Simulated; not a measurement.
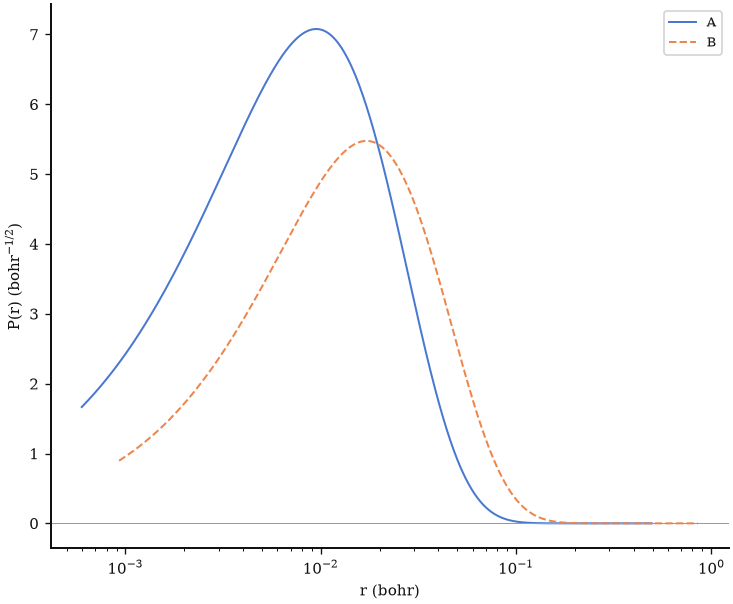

Two nuclei with the same 9 electrons, [He] 2s2 2p5 (high spin), were computed: Po⁷⁵⁺; Xe⁴⁵⁺. Level of theory: scalar-relativistic Kohn-Sham, r2SCAN, spin-polarised, spherical densities, finite nucleus. Computed with the in-house radial solver.

The plot shows P(r) = r R(r) of the 1s up orbital in both runs (large components where relativistic).

Which curve belongs to which run?

A is Po⁷⁵⁺ (⟨r⟩ = 0.0155 bohr, eigenvalue −101.1 keV); B is Xe⁴⁵⁺ (⟨r⟩ = 0.0266 bohr, eigenvalue −37.78 keV). The larger nuclear charge pulls the orbital in.

Time and hardware: two timed runs behind this took 0.07 s of wall time each, on one thread (processor not recorded).
